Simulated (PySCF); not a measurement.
AlH2Cl: single-point calculation

- system: AlH2Cl
- method: CCSDT(Q)/STO-3G, RHF (PySCF 2.14.0)

A bond length was changed on purpose from its optimised value.

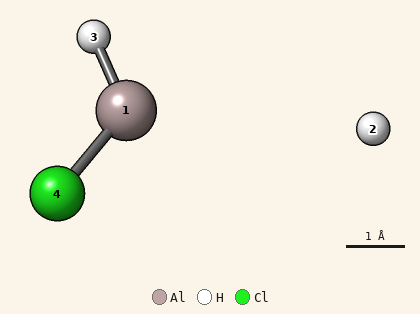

*The input geometry (ball-and-stick view, seen at a tilt; atoms are numbered from 1 in the order of the input). Sticks mark near contacts.*

### Results in brief

```json
{"quantity": "outcome", "value": "converged"}
{"quantity": "total energy", "value": "−694.692882 hartree"}
{"quantity": "SCF energy", "value": "−694.443593 hartree"}
{"quantity": "correlation energy", "value": "−0.249290 hartree"}
{"quantity": "basis functions", "value": "20"}
{"quantity": "T1 diagnostic", "value": "0.074"}
{"quantity": "HOMO of the SCF reference", "value": "−2.18 eV"}
{"quantity": "LUMO of the SCF reference", "value": "1.64 eV"}
{"quantity": "hardware", "value": "1 thread of Intel Xeon (Sapphire Rapids), 192 GiB of memory available, shared host"}
{"quantity": "wall time", "value": "1.9 s"}
{"quantity": "peak memory", "value": "0.1 GiB"}
```

### Remarks

Also noted for this run: large T1 diagnostic.

### Input (job.py)
```python
from pyscf import gto, scf, cc

mol = gto.M(
    atom='''
Al    -5.134798     0.066339    -0.056915
H      2.999033     0.206925     0.025152
H     -6.459250     2.652448    -0.089607
Cl    -7.091590    -3.196859    -0.036884
''',
    charge=0,
    basis='sto-3g',
    verbose=3,
    max_memory=1860,
    unit='bohr',
)

mf = scf.RHF(mol)
mf.conv_tol = 1e-10
mf.kernel()
if not mf.converged:
    mf = mf.newton().run(mf.mo_coeff, mf.mo_occ)

mycc = cc.CCSDT(mf, frozen=10)
mycc.kernel()
e_bracket, e_q = mycc.ccsdt_q()
e_final = mycc.e_tot + e_q
print('Final energy', e_final)
```

Launched with:
```bash
OMP_NUM_THREADS=1 python job.py
```

### The program's output
```
converged SCF energy = -694.443592739375
_make_eris_incore_RCCSDT

WARN: A large `blksize` is being used, which may cause large memory consumption
      for storing contraction intermediates. If memory is sufficient, consider using
      `pyscf.cc.rccsdt_highm.RCCSDT` instead.

WARN: A large `blksize_oovv` is being used, which may cause large memory consumption
      for storing contraction intermediates. If memory is sufficient, consider using
      `pyscf.cc.rccsdt_highm.RCCSDT` instead.

WARN: A large `blksize_oooo` is being used, which may cause large memory consumption
      for storing contraction intermediates. If memory is sufficient, consider using
      `pyscf.cc.rccsdt_highm.RCCSDT` instead.

RCCSDT converged
E(RCCSDT) = -694.6933226628339   E_corr = -0.2497299234592065
E_corr(same-spin) = -0.0037018124099041
E_corr(oppo-spin) = -0.246028111049302
_make_eris_incore_RCCSDT
Final energy -694.6928823317403
```

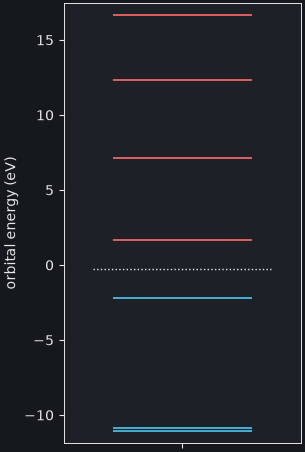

*Orbital energies near the frontier (SCF reference); the dotted line parts filled from empty levels, and levels within 0.02 eV of each other stand side by side.*

Highest filled −2.18 eV, lowest empty 1.64 eV, 3.82 eV apart.
